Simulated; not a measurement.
## C2H6Cl2Ga: molecular dynamics (part 3 of 3)

Continued. System: C2H6Cl2Ga, multiplicity 2. Method: UKS PBE/def2-SVP. It belongs to a series of runs on one base structure; here: dynamics from the highest image of the converged band.

Geometry of the input (Å):
```
Ga 0.1044  0.1384  0.0438
H  0.3215  0.8522  1.6587
Cl 1.9101  -0.8581  -0.6779
C  -1.6405  -0.0242  -0.9087
H  -1.9849  -1.0482  -0.6466
H  -2.3411  0.6888  -0.4289
C  -1.5381  0.1783  -2.4216
H  -2.5226  0.0145  -2.9098
H  -1.2138  1.2062  -2.6837
H  -0.8183  -0.5243  -2.8882
Cl -0.1974  -0.3453  2.5931
```

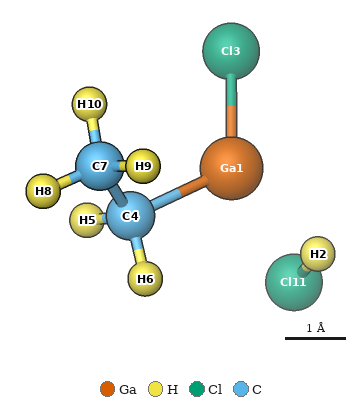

The geometry at step 111 of the log (ball-and-stick view, seen at a tilt; atoms are numbered from 1 in the order of the input).

Trajectory as extended XYZ, continued:
```
11
Properties=species:S:1:pos:R:3:forces:R:3 step=22 time_fs=11.0 energy=-79558.41118 temperature=67.8
Ga    0.1059    0.1295    0.0359    0.2199   0.5620  -0.3210
H     0.4220    0.6827    1.7843    0.0708   0.3158  -0.1157
Cl    1.9131   -0.8549   -0.6675    0.2194  -0.2604  -0.1248
C    -1.6220   -0.0329   -0.9133   -0.1880  -0.0983  -0.1970
H    -1.9211   -1.0686   -0.6427   -0.1009  -0.0739  -0.1558
H    -2.3422    0.6395   -0.4045    0.0153   0.0359  -0.0321
C    -1.5666    0.2057   -2.4367   -0.1091  -0.0863   0.4933
H    -2.5628   -0.0053   -2.8775    0.0078  -0.0178  -0.1005
H    -1.3264    1.2620   -2.6667    0.0655   0.0111  -0.0513
H    -0.8224   -0.4428   -2.9408   -0.0068   0.0234   0.0037
Cl   -0.2001   -0.3340    2.6006   -0.1941  -0.4114   0.6012
11
Properties=species:S:1:pos:R:3:forces:R:3 step=33 time_fs=16.5 energy=-79558.40438 temperature=62.0
Ga    0.1078    0.1280    0.0300    0.2530   0.5297   0.0197
H     0.4953    0.7163    1.8168   -0.2396  -0.1127  -0.1230
Cl    1.9169   -0.8559   -0.6636    0.2333  -0.2546  -0.1264
C    -1.6190   -0.0414   -0.9207   -0.3224  -0.1741  -0.1487
H    -1.9176   -1.0955   -0.7130   -0.0675   0.1248   0.0820
H    -2.3352    0.6360   -0.4074    0.0081  -0.1509   0.0052
C    -1.5864    0.2172   -2.4263    0.1791   0.1180  -0.4180
H    -2.5635   -0.0255   -2.9024    0.0109   0.0773   0.1199
H    -1.3504    1.2724   -2.6844   -0.1145   0.0077   0.1409
H    -0.8303   -0.3801   -2.9806    0.0094  -0.1283   0.2256
Cl   -0.2034   -0.3326    2.6108    0.0502  -0.0369   0.2228
11
Properties=species:S:1:pos:R:3:forces:R:3 step=44 time_fs=22.0 energy=-79558.40529 temperature=62.8
Ga    0.1107    0.1287    0.0241    0.1539   0.4146   0.0696
H     0.5053    0.7257    1.8144   -0.3400  -0.2475  -0.0851
Cl    1.9226   -0.8591   -0.6607    0.2164  -0.2266  -0.1194
C    -1.6224   -0.0540   -0.9323   -0.3034   0.0183   0.0622
H    -1.9345   -1.1027   -0.7611   -0.0145  -0.1148   0.2189
H    -2.3379    0.6060   -0.4002   -0.0392  -0.0813   0.0363
C    -1.6022    0.2310   -2.4236    0.2581   0.1140  -0.4589
H    -2.5684   -0.0288   -2.9021   -0.1181   0.0171   0.0617
H    -1.3996    1.2917   -2.6686   -0.0248   0.1121   0.0920
H    -0.8320   -0.3514   -2.9671    0.0679  -0.1114   0.0580
Cl   -0.2064   -0.3317    2.6229    0.1437   0.1056   0.0647
11
Properties=species:S:1:pos:R:3:forces:R:3 step=56 time_fs=28.0 energy=-79558.43595 temperature=89.1
Ga    0.1146    0.1315    0.0177   -0.0474   0.3248  -0.3697
H     0.4154    0.6689    1.7874   -0.0670   0.1087   0.0307
Cl    1.9308   -0.8647   -0.6587    0.1807  -0.2115  -0.1137
C    -1.6347   -0.0695   -0.9425   -0.2097  -0.3066   0.3092
H    -1.9500   -1.1250   -0.7544    0.1754   0.0999  -0.0172
H    -2.3541    0.5537   -0.3828   -0.1142   0.1598   0.0568
C    -1.6134    0.2489   -2.4324   -0.0397  -0.0552   0.1120
H    -2.5941   -0.0231   -2.8816    0.0879   0.0072  -0.0852
H    -1.4592    1.3318   -2.6240    0.1310  -0.1045  -0.0614
H    -0.8227   -0.3439   -2.9353   -0.0467   0.1463  -0.2067
Cl   -0.2085   -0.3301    2.6372   -0.0503  -0.1689   0.3453
11
Properties=species:S:1:pos:R:3:forces:R:3 step=67 time_fs=33.5 energy=-79558.44223 temperature=94.6
Ga    0.1179    0.1355    0.0104   -0.1466   0.2542  -0.6777
H     0.3087    0.6460    1.7678    0.1346   0.3987   0.0605
Cl    1.9398   -0.8716   -0.6578    0.0980  -0.1612  -0.0859
C    -1.6519   -0.0874   -0.9442   -0.0793   0.3151   0.3177
H    -1.9248   -1.1414   -0.7453    0.0187  -0.2032  -0.0965
H    -2.3827    0.5287   -0.3642    0.1724  -0.0805  -0.1932
C    -1.6239    0.2637   -2.4385   -0.0888  -0.2592   0.5058
H    -2.5999   -0.0154   -2.8858    0.0126   0.0234  -0.1718
H    -1.4800    1.3491   -2.5972    0.0992   0.0206  -0.0873
H    -0.8252   -0.3014   -2.9579   -0.0259   0.0920  -0.1545
Cl   -0.2109   -0.3300    2.6531   -0.1949  -0.3998   0.5830
11
Properties=species:S:1:pos:R:3:forces:R:3 step=78 time_fs=39.0 energy=-79558.46855 temperature=117.1
Ga    0.1207    0.1405    0.0004   -0.1479   0.1741  -0.4651
H     0.2312    0.7184    1.7696   -0.0096  -0.0238   0.1813
Cl    1.9496   -0.8798   -0.6576   -0.0428  -0.0525  -0.0260
C    -1.6690   -0.1025   -0.9404    0.4563  -0.2323  -0.2814
H    -1.8881   -1.1852   -0.7642   -0.0355   0.2340  -0.0899
H    -2.3945    0.5047   -0.3737   -0.1420   0.0246   0.0967
C    -1.6363    0.2734   -2.4344    0.0222  -0.0518   0.0556
H    -2.5968    0.0012   -2.9296    0.0420   0.0866   0.0742
H    -1.4768    1.3628   -2.5902   -0.0924  -0.0639   0.0804
H    -0.8366   -0.2355   -3.0163   -0.0257  -0.0852   0.1993
Cl   -0.2146   -0.3327    2.6734   -0.0246  -0.0097   0.1748
11
Properties=species:S:1:pos:R:3:forces:R:3 step=89 time_fs=44.5 energy=-79558.45927 temperature=109.3
Ga    0.1229    0.1462   -0.0115   -0.1218   0.1899  -0.2434
H     0.1537    0.7848    1.8207   -0.0714  -0.4377   0.2085
Cl    1.9591   -0.8885   -0.6577   -0.1515   0.0208   0.0189
C    -1.6765   -0.1194   -0.9423    0.2056   0.3882  -0.2770
H    -1.8660   -1.1972   -0.8032   -0.1510  -0.2161   0.0683
H    -2.4290    0.4756   -0.3691    0.2034  -0.2606  -0.0885
C    -1.6482    0.2816   -2.4277    0.1189   0.1329  -0.0347
H    -2.5916    0.0366   -2.9586   -0.1550  -0.0475   0.1577
H    -1.4935    1.3697   -2.5642   -0.0540   0.1148   0.1013
H    -0.8484   -0.1944   -3.0291    0.1158  -0.2145   0.1955
Cl   -0.2185   -0.3355    2.6951    0.0610   0.3297  -0.1067
11
Properties=species:S:1:pos:R:3:forces:R:3 step=100 time_fs=50.0 energy=-79558.50307 temperature=146.7
Ga    0.1246    0.1528   -0.0246   -0.0395   0.2638  -0.4324
H     0.0610    0.7457    1.9282    0.1047   0.0919  -0.0267
Cl    1.9674   -0.8971   -0.6576   -0.1754  -0.0096   0.0093
C    -1.6774   -0.1334   -0.9516    0.1205  -0.5740  -0.1440
H    -1.8758   -1.2298   -0.8314    0.0689   0.2481  -0.0297
H    -2.4396    0.4059   -0.3648   -0.0714   0.1185   0.1412
C    -1.6576    0.2929   -2.4217    0.0579   0.1834   0.0296
H    -2.6160    0.0616   -2.9429    0.0806  -0.0840   0.1235
H    -1.5239    1.3942   -2.5133    0.0819  -0.1095  -0.0528
H    -0.8391   -0.2031   -2.9881   -0.0997   0.0647   0.0026
Cl   -0.2222   -0.3361    2.7165   -0.1286  -0.1934   0.3793
11
Properties=species:S:1:pos:R:3:forces:R:3 step=111 time_fs=55.5 energy=-79558.49374 temperature=138.8
Ga    0.1261    0.1605   -0.0394    0.0321   0.2329  -0.4074
H    -0.0011    0.7469    2.0170    0.1802   0.4906  -0.2533
Cl    1.9743   -0.9057   -0.6574   -0.2032  -0.0008   0.0101
C    -1.6759   -0.1557   -0.9633   -0.2231   0.1501   0.4941
H    -1.8744   -1.2354   -0.8640    0.0681  -0.3449  -0.0251
H    -2.4509    0.3524   -0.3359    0.2654  -0.0043  -0.1790
C    -1.6655    0.3079   -2.4141    0.0148  -0.0877   0.3662
H    -2.6309    0.0632   -2.9000   -0.0173  -0.0360  -0.1520
H    -1.5328    1.4036   -2.4766    0.1059   0.0843  -0.1604
H    -0.8460   -0.2026   -2.9523   -0.0143   0.0979  -0.3112
Cl   -0.2269   -0.3388    2.7412   -0.2086  -0.5819   0.6179
11
Properties=species:S:1:pos:R:3:forces:R:3 step=122 time_fs=61.0 energy=-79558.50161 temperature=145.7
Ga    0.1278    0.1691   -0.0558    0.0968   0.1114  -0.1510
H    -0.0194    0.8351    2.0572   -0.0390  -0.7907   0.3128
Cl    1.9794   -0.9142   -0.6571   -0.2701   0.0755   0.0429
C    -1.6767   -0.1803   -0.9661    0.2684  -0.4726   0.2121
H    -1.8481   -1.2869   -0.9046    0.1061   0.3137   0.0146
H    -2.4253    0.3172   -0.3286   -0.1645   0.1008   0.1066
C    -1.6729    0.3214   -2.4000    0.0788  -0.1463  -0.2347
H    -2.6401    0.0599   -2.8892    0.1005   0.1647  -0.0547
H    -1.5181    1.4206   -2.4788   -0.0941  -0.1168   0.0120
H    -0.8664   -0.1721   -2.9881   -0.1219   0.0923  -0.0286
Cl   -0.2331   -0.3447    2.7700    0.0389   0.6680  -0.2319
11
Properties=species:S:1:pos:R:3:forces:R:3 step=133 time_fs=66.5 energy=-79558.51801 temperature=159.7
Ga    0.1299    0.1782   -0.0730    0.2234   0.1093  -0.2386
H    -0.0382    0.7659    2.1593    0.1819   0.6652  -0.3293
Cl    1.9824   -0.9223   -0.6566   -0.2521   0.0445   0.0249
C    -1.6725   -0.2109   -0.9633    0.1537   0.6059   0.0526
H    -1.8013   -1.3013   -0.9382   -0.1149  -0.3419   0.1176
H    -2.4236    0.2959   -0.3087    0.1232  -0.2723  -0.1889
C    -1.6787    0.3312   -2.3899   -0.0227  -0.1585  -0.3378
H    -2.6363    0.0953   -2.8974   -0.1783   0.0804   0.0231
H    -1.5237    1.4229   -2.4774   -0.0759   0.1458   0.2050
H    -0.9065   -0.1242   -3.0404    0.1650  -0.1521   0.1055
Cl   -0.2393   -0.3470    2.7981   -0.2033  -0.7264   0.5658
11
Properties=species:S:1:pos:R:3:forces:R:3 step=144 time_fs=72.0 energy=-79558.54722 temperature=184.7
Ga    0.1328    0.1878   -0.0911    0.2678   0.0435  -0.0708
H    -0.0168    0.8092    2.2027   -0.0019  -0.3301   0.1322
Cl    1.9833   -0.9299   -0.6557   -0.2748   0.0827   0.0318
C    -1.6627   -0.2345   -0.9614    0.2623  -0.3190  -0.4903
H    -1.7749   -1.3511   -0.9432    0.0227   0.3920   0.0312
H    -2.4215    0.2273   -0.3106   -0.1949   0.0186   0.1220
C    -1.6853    0.3380   -2.3882   -0.1982   0.0541  -0.2040
H    -2.6643    0.1538   -2.8944    0.0736  -0.0585   0.1617
H    -1.5492    1.4446   -2.4231    0.0608  -0.1609   0.1319
H    -0.9158   -0.1067   -3.0590   -0.0094   0.0098   0.1922
Cl   -0.2467   -0.3531    2.8295   -0.0080   0.2679  -0.0380
11
Properties=species:S:1:pos:R:3:forces:R:3 step=156 time_fs=78.0 energy=-79558.54976 temperature=186.9
Ga    0.1374    0.1984   -0.1112    0.2596   0.0249   0.0292
H     0.0128    0.7962    2.2683    0.0058  -0.1772   0.0689
Cl    1.9817   -0.9374   -0.6546   -0.2471   0.0778   0.0171
C    -1.6469   -0.2616   -0.9701   -0.4933   0.5237   0.0556
H    -1.7429   -1.3557   -0.9415    0.0733  -0.4067  -0.1207
H    -2.4535    0.1447   -0.2970    0.4192  -0.0684  -0.3093
C    -1.6973    0.3457   -2.3885   -0.0784  -0.1088   0.6634
H    -2.6911    0.1964   -2.8558   -0.0253  -0.1540  -0.0983
H    -1.5563    1.4423   -2.3286    0.1278   0.0897  -0.1595
H    -0.9156   -0.0921   -3.0378   -0.0269   0.0602  -0.1375
Cl   -0.2552   -0.3587    2.8642   -0.0149   0.1387  -0.0088
11
Properties=species:S:1:pos:R:3:forces:R:3 step=167 time_fs=83.5 energy=-79558.55545 temperature=191.8
Ga    0.1426    0.2083   -0.1295    0.2322   0.0129   0.0726
H     0.0528    0.7615    2.3332    0.1482   0.4200  -0.1898
Cl    1.9781   -0.9437   -0.6533   -0.1933   0.0528  -0.0007
C    -1.6387   -0.2823   -0.9814    0.1735  -0.6888  -0.2863
H    -1.6898   -1.4055   -0.9726    0.0805   0.4041  -0.1273
H    -2.4302    0.0800   -0.3174   -0.2808   0.2287   0.3131
C    -1.7103    0.3513   -2.3751    0.1229   0.0183   0.3057
H    -2.7118    0.1967   -2.8383    0.1507   0.0250  -0.0402
H    -1.5334    1.4477   -2.2837   -0.1234  -0.0837  -0.2363
H    -0.9271   -0.0621   -3.0465   -0.1536   0.0463  -0.0562
Cl   -0.2634   -0.3634    2.8964   -0.1570  -0.4357   0.2452
11
Properties=species:S:1:pos:R:3:forces:R:3 step=178 time_fs=89.0 energy=-79558.54662 temperature=184.4
Ga    0.1488    0.2182   -0.1475    0.1723  -0.0038   0.1695
H     0.1173    0.7955    2.3641   -0.2510  -0.8259   0.3442
Cl    1.9730   -0.9495   -0.6521   -0.1267   0.0345  -0.0112
C    -1.6304   -0.3112   -0.9960   -0.2145   0.5938   0.4520
H    -1.6188   -1.4065   -1.0369   -0.0888  -0.4275   0.0086
H    -2.4317    0.0502   -0.2955    0.3490  -0.2695  -0.2552
C    -1.7207    0.3566   -2.3546    0.1448   0.0230  -0.3853
H    -2.7069    0.1988   -2.8350   -0.1454   0.0419   0.0151
H    -1.5395    1.4470   -2.2977   -0.1645   0.1613   0.0208
H    -0.9700   -0.0249   -3.0749    0.0804  -0.1348   0.0229
Cl   -0.2723   -0.3703    2.9299    0.2446   0.8070  -0.3814
11
Properties=species:S:1:pos:R:3:forces:R:3 step=189 time_fs=94.5 energy=-79558.53548 temperature=174.9
Ga    0.1558    0.2281   -0.1648    0.1045  -0.0037   0.1406
H     0.1492    0.7025    2.4473    0.4450   1.0912  -0.4742
Cl    1.9668   -0.9551   -0.6510   -0.0270  -0.0218  -0.0356
C    -1.6223   -0.3348   -1.0045    0.5973  -0.4442  -0.2069
H    -1.5708   -1.4531   -1.0977   -0.1248   0.4441   0.1257
H    -2.3945   -0.0246   -0.2959   -0.3852  -0.0021   0.3092
C    -1.7286    0.3635   -2.3434   -0.2428   0.2065  -0.8253
H    -2.7261    0.2115   -2.8227    0.0293  -0.0332   0.1460
H    -1.5893    1.4701   -2.3089   -0.0055  -0.1516   0.1772
H    -0.9991   -0.0170   -3.0923    0.0570  -0.0044   0.1511
Cl   -0.2804   -0.3737    2.9617   -0.4477  -1.0808   0.4921
11
Properties=species:S:1:pos:R:3:forces:R:3 step=200 time_fs=100.0 energy=-79558.53179 temperature=171.8
Ga    0.1632    0.2379   -0.1815    0.0049  -0.0568   0.2342
H     0.2392    0.7524    2.4687   -0.4560  -0.9844   0.4190
Cl    1.9603   -0.9608   -0.6501    0.0493  -0.0370  -0.0441
C    -1.6055   -0.3609   -1.0133   -0.2565   0.7359   0.3879
H    -1.5509   -1.4476   -1.1321    0.0718  -0.4718  -0.0247
H    -2.4070   -0.1193   -0.2613    0.3370  -0.0341  -0.4106
C    -1.7417    0.3735   -2.3487   -0.3477  -0.2450   0.0606
H    -2.7503    0.2134   -2.7810   -0.0858  -0.1147  -0.1098
H    -1.6392    1.4724   -2.2749    0.1676   0.1037   0.0850
H    -1.0072   -0.0128   -3.0802    0.0636   0.1147  -0.1067
Cl   -0.2901   -0.3810    2.9954    0.4517   0.9895  -0.4908
```

Summary:

| quantity | value |
| --- | --- |
| outcome | finished |
| mean temperature over the second half | 167 K |
| trajectory | 200 steps, 100 fs |
| ensemble | nve |
| temperature in the input | 100.0 K |
| time step | 0.5 fs |
| potential energy (last step) | −79558.5318 eV |
| mean-field energy (last step) | −79558.5318 eV |
| ⟨S²⟩ (last step) | 0.752 |
| largest force (length of the vector) (last step) | 1.193 eV/Å |
| wall time | 6.9 min (CPU time 27 min) |
| peak memory | 0.23 GiB |

So short a trajectory is not equilibrated.

Hardware: 4 threads of Arm Neoverse V2. The host was shared with other jobs. The program was a development build.
